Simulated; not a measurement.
# States layer by layer in Y/Ir(111)

The density of states of Y/Ir(111), projected onto the atoms of each layer (PBE, 6 × 6 k-points in the plane). Symbols along the top name the layers, the dashed line is the Fermi level. The brightest or darkest 1 % of values share one colour.

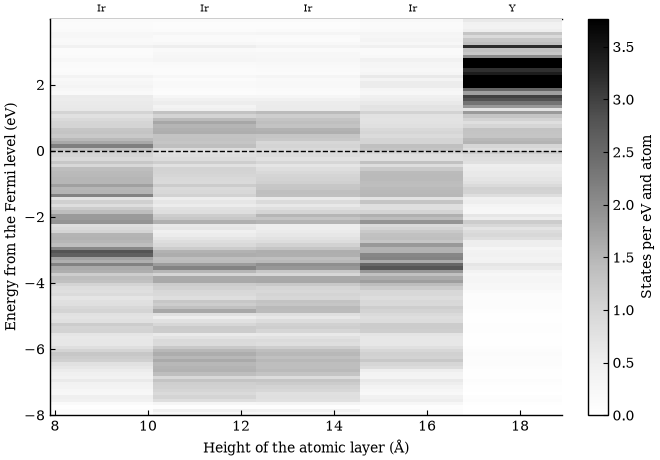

Within 1 eV of the Fermi level the Ir layer at 9.0 Å has the most states, 1.30 per eV and atom, and the Y layer at 17.8 Å (one atom a cell, where full layers have four) the fewest, 0.95. There is one Y atom to 25.5 Å² of surface. Y sits on the upper face alone, in fcc hollows; whether it would rather sit elsewhere isn't told here. The lower face is bare. Spin–orbit coupling is left out.

Unless a measurement is named, the values are calculated.

Measured cost: 4.2 min on 4 threads of Arm Neoverse V1, shared host (relaxation of atoms and DOS, PBE, YIr16, 17 atoms, k-mesh 6×6×1, cutoff 420 eV).
